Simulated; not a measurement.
**Run report: Si2PNH6, molecular dynamics (part 4 of 4)**

Continued. System: Si2PNH6. Method: RKS r2SCAN/def2-SVP. It belongs to a series of runs on one base structure; here: dynamics from the highest image of the converged band.

Geometry of the input (Å):
```
Si -1.2643  1.3283  -0.6093
N  0.1916  0.3129  0.0077
Si 0.2622  -1.2490  0.8272
P  1.6205  -0.6769  -0.8208
H  -2.2919  0.4035  -1.2164
H  -0.2214  1.3436  0.6840
H  -0.6871  2.0858  -1.7696
H  -0.8350  -2.2150  0.5655
H  0.6822  -1.1860  2.2509
H  2.6264  -0.1986  0.0841
```

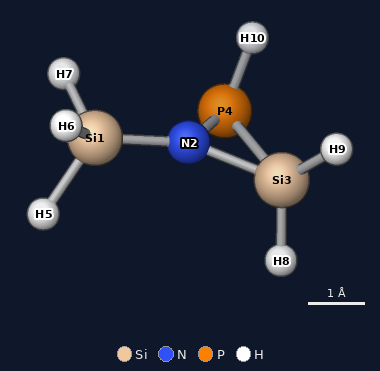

*The geometry at step 163 of the log (ball-and-stick view, seen at a tilt; atoms are numbered from 1 in the order of the input).*

Trajectory as extended XYZ, continued
```
10
Properties=species:S:1:pos:R:3:forces:R:3 step=126 time_fs=63.0 energy=-26618.08711 temperature=1381.1
Si   -1.0684    1.2764   -0.6766   -1.1210   0.9015   1.0108
N     0.0497    0.1320    0.0208    0.5061  -0.7725  -2.2634
Si    0.2966   -1.3055    0.9152    0.6069   0.0234  -0.0961
P     1.4961   -0.5415   -0.8612   -0.3019  -1.1525   0.2370
H    -2.5618    1.0557   -1.3539    1.8822  -0.1911   0.7170
H    -0.9834    1.5799    0.7781   -1.8409   1.6586   0.2330
H    -0.3627    2.3589   -1.4713   -0.1003  -0.5858   0.0383
H    -0.6682   -2.4247    0.9168   -0.1295  -0.1558  -0.3720
H     0.7448   -1.0953    2.3032    0.2173   0.1002   0.2449
H     2.4821    0.1333   -0.0915    0.2811   0.1741   0.2507
10
Properties=species:S:1:pos:R:3:forces:R:3 step=130 time_fs=65.0 energy=-26617.92228 temperature=1222.9
Si   -1.0649    1.2721   -0.6976   -0.9182   1.7559   3.8934
N     0.0454    0.1397    0.0191    0.5436  -1.2451  -1.9919
Si    0.3002   -1.3181    0.9299    0.5159   0.4995  -0.5569
P     1.4931   -0.5359   -0.8649   -0.0929  -1.0285   0.5329
H    -2.5355    1.2286   -1.2419    1.1122  -0.7470   0.1474
H    -1.0134    1.5910    0.9330   -1.5735   1.0777  -1.7069
H    -0.4187    2.3972   -1.4374    0.2846  -0.4000  -0.1547
H    -0.6655   -2.4424    0.9052   -0.0676  -0.0658  -0.3497
H     0.7533   -1.1335    2.3245    0.1671   0.1609   0.1338
H     2.4871    0.1617   -0.0918    0.0290  -0.0076   0.0527
10
Properties=species:S:1:pos:R:3:forces:R:3 step=135 time_fs=67.5 energy=-26617.55214 temperature=866.1
Si   -1.0622    1.2701   -0.7162    0.2948   2.1054   5.5503
N     0.0421    0.1444    0.0093    0.3670  -1.5490  -1.5010
Si    0.3056   -1.3329    0.9471    0.3959   0.8975  -0.9027
P     1.4893   -0.5308   -0.8684    0.1475  -0.7908   0.8805
H    -2.4528    1.4034   -1.0975   -0.9162  -1.1626  -0.6821
H    -1.1324    1.6613    1.0368   -0.9112   0.5318  -2.3525
H    -0.4715    2.4249   -1.4043    0.7559  -0.1045  -0.3922
H    -0.6649   -2.4672    0.8724    0.0938   0.1334  -0.2572
H     0.7722   -1.1727    2.3568    0.0233   0.1775  -0.1646
H     2.4938    0.1957   -0.0903   -0.2510  -0.2386  -0.1784
10
Properties=species:S:1:pos:R:3:forces:R:3 step=140 time_fs=70.0 energy=-26617.41630 temperature=735.7
Si   -1.0589    1.2727   -0.7231    0.7569   2.3656   5.6372
N     0.0403    0.1425   -0.0068    0.1547  -1.6662  -0.9169
Si    0.3118   -1.3458    0.9624    0.3283   1.1622  -1.2606
P     1.4857   -0.5272   -0.8703    0.1541  -0.7236   0.9909
H    -2.4206    1.5106   -0.9916   -1.9892  -1.2393  -1.0881
H    -1.3054    1.7639    1.0029   -0.1305   0.0851  -2.2864
H    -0.4807    2.4447   -1.3936    0.8833  -0.1349  -0.4114
H    -0.6589   -2.4843    0.8245    0.2042   0.2561  -0.1193
H     0.7925   -1.2013    2.3799   -0.1009   0.1739  -0.3460
H     2.4868    0.2165   -0.0984   -0.2608  -0.2790  -0.1993
10
Properties=species:S:1:pos:R:3:forces:R:3 step=144 time_fs=72.0 energy=-26617.68656 temperature=995.6
Si   -1.0554    1.2783   -0.7200   -0.5452   2.8765   4.7745
N     0.0394    0.1359   -0.0227   -0.0202  -1.6320  -0.4226
Si    0.3174   -1.3543    0.9728    0.3180   1.3604  -1.6558
P     1.4830   -0.5254   -0.8705   -0.0068  -0.8416   0.8690
H    -2.4729    1.5427   -0.9521   -0.8882  -1.4297  -1.1223
H    -1.4517    1.8512    0.8779    0.4938  -0.1652  -1.8425
H    -0.4512    2.4543   -1.4024    0.6495  -0.4181  -0.2524
H    -0.6459   -2.4876    0.7806    0.1914   0.2219  -0.0080
H     0.8050   -1.2167    2.3845   -0.1318   0.1745  -0.2887
H     2.4704    0.2215   -0.1130   -0.0605  -0.1467  -0.0511
10
Properties=species:S:1:pos:R:3:forces:R:3 step=149 time_fs=74.5 energy=-26618.03460 temperature=1331.3
Si   -1.0521    1.2910   -0.7072   -1.9322   2.9355   2.8499
N     0.0381    0.1214   -0.0440   -0.3507  -1.3617   0.1748
Si    0.3249   -1.3623    0.9824    0.3380   1.5959  -2.2106
P     1.4797   -0.5246   -0.8692   -0.2381  -1.0744   0.5786
H    -2.5792    1.5054   -0.9637    0.7316  -1.5696  -1.1928
H    -1.6063    1.9520    0.6289    1.0069  -0.1047  -0.4382
H    -0.3814    2.4426   -1.4261    0.1880  -0.7355  -0.0589
H    -0.6201   -2.4809    0.7256    0.0632   0.0305   0.1015
H     0.8139   -1.2265    2.3761   -0.0872   0.1811  -0.0104
H     2.4483    0.2211   -0.1329    0.2804   0.1028   0.2062
10
Properties=species:S:1:pos:R:3:forces:R:3 step=153 time_fs=76.5 energy=-26618.11295 temperature=1407.8
Si   -1.0523    1.3055   -0.6924   -1.7521   1.8416   0.6292
N     0.0361    0.1055   -0.0607   -0.7524  -0.9388   0.6022
Si    0.3314   -1.3663    0.9868    0.3538   1.7070  -2.5348
P     1.4767   -0.5254   -0.8674   -0.2088  -1.1204   0.4309
H    -2.6387    1.4087   -1.0237    1.4247  -1.4809  -1.1395
H    -1.6899    2.0296    0.4084    0.7362   0.5694   1.3959
H    -0.3159    2.4030   -1.4486   -0.0922  -0.7881  -0.0462
H    -0.5963   -2.4736    0.6856   -0.0554  -0.1497   0.1678
H     0.8171   -1.2265    2.3681   -0.0384   0.1803   0.2119
H     2.4412    0.2241   -0.1410    0.3846   0.1796   0.2828
10
Properties=species:S:1:pos:R:3:forces:R:3 step=158 time_fs=79.0 energy=-26618.27407 temperature=1564.9
Si   -1.0557    1.3270   -0.6730   -1.0941   0.0154  -1.1735
N     0.0304    0.0823   -0.0791   -1.2837  -0.2762   1.0511
Si    0.3403   -1.3680    0.9873    0.3300   1.6474  -2.5715
P     1.4726   -0.5284   -0.8642    0.2027  -0.8676   0.4722
H    -2.6356    1.2100   -1.1575    1.9045  -1.0779  -0.6415
H    -1.7590    2.1610    0.2106    0.1170   1.2460   2.4239
H    -0.2387    2.3122   -1.4800   -0.1962  -0.5961  -0.1701
H    -0.5696   -2.4728    0.6450   -0.1001  -0.2496   0.2592
H     0.8188   -1.2171    2.3691   -0.0489   0.1503   0.2296
H     2.4514    0.2362   -0.1371    0.1688   0.0080   0.1207
10
Properties=species:S:1:pos:R:3:forces:R:3 step=163 time_fs=81.5 energy=-26618.74673 temperature=2019.4
Si   -1.0616    1.3487   -0.6556   -1.5110  -0.3837  -1.0421
N     0.0193    0.0578   -0.0930   -1.5536   0.2890   1.3913
Si    0.3498   -1.3662    0.9825    0.2205   1.3744  -2.2310
P     1.4690   -0.5330   -0.8602    0.6680  -0.4891   0.5742
H    -2.5203    0.9492   -1.3278    1.9744  -0.2171   0.2330
H    -1.8140    2.3557    0.1448    0.6576  -0.0317   1.0735
H    -0.1727    2.1867   -1.5212   -0.1683  -0.2288  -0.2292
H    -0.5481   -2.4859    0.6200   -0.0032  -0.1637   0.3715
H     0.8173   -1.1988    2.3823   -0.1312   0.0865  -0.0379
H     2.4713    0.2485   -0.1264   -0.1533  -0.2356  -0.1033
10
Properties=species:S:1:pos:R:3:forces:R:3 step=167 time_fs=83.5 energy=-26618.84178 temperature=2111.4
Si   -1.0686    1.3656   -0.6434   -1.3158  -0.5984  -1.1268
N     0.0057    0.0390   -0.0999   -1.4770   0.5885   1.5964
Si    0.3578   -1.3626    0.9751    0.0758   1.0907  -1.8565
P     1.4670   -0.5374   -0.8562    0.8060  -0.2663   0.5593
H    -2.3446    0.7289   -1.4568    1.4791   0.6209   0.8439
H    -1.8322    2.5147    0.1436    1.0052  -1.1923   0.0840
H    -0.1274    2.0753   -1.5635   -0.2211   0.0813  -0.1145
H    -0.5313   -2.5037    0.6156    0.1011  -0.0459   0.4390
H     0.8107   -1.1802    2.3922   -0.1751   0.0321  -0.2551
H     2.4818    0.2492   -0.1212   -0.2782  -0.3105  -0.1697
10
Properties=species:S:1:pos:R:3:forces:R:3 step=172 time_fs=86.0 energy=-26618.54295 temperature=1823.3
Si   -1.0797    1.3853   -0.6305   -0.0916  -1.2353  -1.7131
N    -0.0168    0.0177   -0.1023   -1.0392   0.7951   1.7836
Si    0.3679   -1.3561    0.9623   -0.1350   0.7530  -1.4111
P     1.4658   -0.5435   -0.8502    0.6009  -0.1557   0.3771
H    -2.0508    0.4894   -1.5725    0.2978   1.4138   1.1562
H    -1.8025    2.6487    0.1464    0.9229  -1.8426  -0.4488
H    -0.0837    1.9417   -1.6210   -0.3910   0.4412   0.2024
H    -0.5048   -2.5282    0.6336    0.1634   0.0360   0.4405
H     0.7934   -1.1554    2.3909   -0.1349  -0.0080  -0.3178
H     2.4808    0.2343   -0.1232   -0.1934  -0.1975  -0.0689
10
Properties=species:S:1:pos:R:3:forces:R:3 step=177 time_fs=88.5 energy=-26618.06595 temperature=1362.5
Si   -1.0909    1.4024   -0.6212    1.3953  -2.0673  -2.3403
N    -0.0438   -0.0001   -0.0970   -0.3796   0.8961   1.8309
Si    0.3778   -1.3479    0.9465   -0.3277   0.4299  -0.9940
P     1.4658   -0.5498   -0.8435    0.1313  -0.1896   0.0725
H    -1.7399    0.3320   -1.6215   -1.0237   1.6858   0.9504
H    -1.7191    2.6764    0.1250    0.4678  -1.6251  -0.3879
H    -0.0628    1.8345   -1.6664   -0.4639   0.7941   0.4916
H    -0.4690   -2.5511    0.6774    0.1238   0.0052   0.3387
H     0.7685   -1.1309    2.3719    0.0044   0.0013  -0.1199
H     2.4692    0.2082   -0.1287    0.0723   0.0696   0.1582
10
Properties=species:S:1:pos:R:3:forces:R:3 step=181 time_fs=90.5 energy=-26617.67102 temperature=980.5
Si   -1.0979    1.4129   -0.6173    2.4639  -3.0569  -2.8177
N    -0.0666   -0.0116   -0.0872    0.1308   0.9810   1.6798
Si    0.3851   -1.3406    0.9323   -0.4409   0.1098  -0.5811
P     1.4660   -0.5551   -0.8380   -0.1818  -0.1881  -0.1379
H    -1.5309    0.2771   -1.6196   -1.8853   1.5137   0.5310
H    -1.6316    2.6298    0.0922   -0.1761  -0.6215   0.1626
H    -0.0655    1.7818   -1.6829   -0.3343   1.0345   0.5590
H    -0.4350   -2.5691    0.7273    0.0571  -0.0521   0.2066
H     0.7484   -1.1111    2.3511    0.1382   0.0374   0.1070
H     2.4620    0.1895   -0.1270    0.2284   0.2423   0.2906
10
Properties=species:S:1:pos:R:3:forces:R:3 step=186 time_fs=93.0 energy=-26617.20110 temperature=527.6
Si   -1.1017    1.4199   -0.6180    3.4536  -4.5170  -3.2452
N    -0.0946   -0.0221   -0.0686    0.5627   1.1839   1.2032
Si    0.3935   -1.3315    0.9135   -0.5206  -0.4276   0.2175
P     1.4660   -0.5621   -0.8314   -0.2227   0.0358  -0.2231
H    -1.3729    0.2867   -1.5917   -2.5764   0.8811  -0.1890
H    -1.5361    2.5485    0.0660   -1.1244   1.3977   1.3599
H    -0.0849    1.7720   -1.6745    0.0413   1.2070   0.4004
H    -0.3896   -2.5944    0.8001    0.0047  -0.0576   0.0206
H     0.7311   -1.0843    2.3310    0.2555   0.0756   0.2262
H     2.4644    0.1785   -0.1101    0.1263   0.2212   0.2295
10
Properties=species:S:1:pos:R:3:forces:R:3 step=191 time_fs=95.5 energy=-26617.30755 temperature=630.4
Si   -1.0984    1.4177   -0.6254    3.3425  -3.4460  -1.9762
N    -0.1203   -0.0275   -0.0448    0.6753   1.5131   0.5006
Si    0.4007   -1.3232    0.8953   -0.5463  -1.0217   1.3350
P     1.4655   -0.5689   -0.8252    0.0030   0.4411  -0.2197
H    -1.3671    0.3483   -1.5753   -2.8531   0.1333  -0.9141
H    -1.5025    2.5380    0.1141   -1.1062   1.0828   1.2106
H    -0.1020    1.8334   -1.6425    0.3783   1.1726   0.1720
H    -0.3435   -2.6225    0.8741    0.0101   0.0522  -0.1615
H     0.7286   -1.0532    2.3229    0.2860   0.0581   0.0573
H     2.4732    0.1798   -0.0802   -0.1895   0.0146  -0.0041
10
Properties=species:S:1:pos:R:3:forces:R:3 step=195 time_fs=97.5 energy=-26617.83807 temperature=1142.1
Si   -1.0905    1.4105   -0.6344    2.7498  -1.6564  -0.5406
N    -0.1388   -0.0272   -0.0242    0.5301   1.8088  -0.1816
Si    0.4057   -1.3181    0.8826   -0.5406  -1.4044   2.2330
P     1.4651   -0.5738   -0.8206    0.1626   0.7236  -0.2980
H    -1.4834    0.4072   -1.5978   -2.5725   0.1661  -0.8629
H    -1.5227    2.5756    0.2036   -0.5432  -0.5607   0.0838
H    -0.1013    1.9325   -1.6084    0.3047   0.8670   0.1749
H    -0.3063   -2.6431    0.9269    0.0176   0.1621  -0.2941
H     0.7388   -1.0258    2.3194    0.2691   0.0108  -0.1569
H     2.4732    0.1823   -0.0557   -0.3776  -0.1169  -0.1576
10
Properties=species:S:1:pos:R:3:forces:R:3 step=200 time_fs=100.0 energy=-26618.47011 temperature=1752.0
Si   -1.0756    1.3983   -0.6469    1.4553  -0.8145  -0.3752
N    -0.1600   -0.0198    0.0007    0.2833   1.9882  -1.0471
Si    0.4109   -1.3145    0.8712   -0.5176  -1.6060   2.9650
P     1.4650   -0.5787   -0.8153    0.1944   0.8709  -0.5417
H    -1.7595    0.4959   -1.6647   -1.0874   1.0694   0.3677
H    -1.5755    2.5907    0.3178    0.0101  -1.6487  -0.8296
H    -0.0867    2.0993   -1.5550   -0.1658   0.0870   0.3667
H    -0.2591   -2.6601    0.9767   -0.0299   0.2108  -0.4153
H     0.7658   -0.9913    2.3061    0.2328  -0.0443  -0.3035
H     2.4534    0.1794   -0.0334   -0.3754  -0.1126  -0.1869
```

Key numbers

```tsv
quantity	value
outcome	finished
mean temperature over the second half	1374 K
trajectory	200 steps, 100 fs
ensemble	nve
temperature in the input	100.0 K
time step	0.5 fs
potential energy (last step)	−26618.4701 eV
mean-field energy (last step)	−26618.4701 eV
largest force (length of the vector) (last step)	3.412 eV/Å
hardware	2 threads of Arm Neoverse V1, 24 GiB of memory available, shared host
wall time	12 min (CPU time 23 min)
peak memory	0.16 GiB
```

So short a trajectory is not equilibrated.
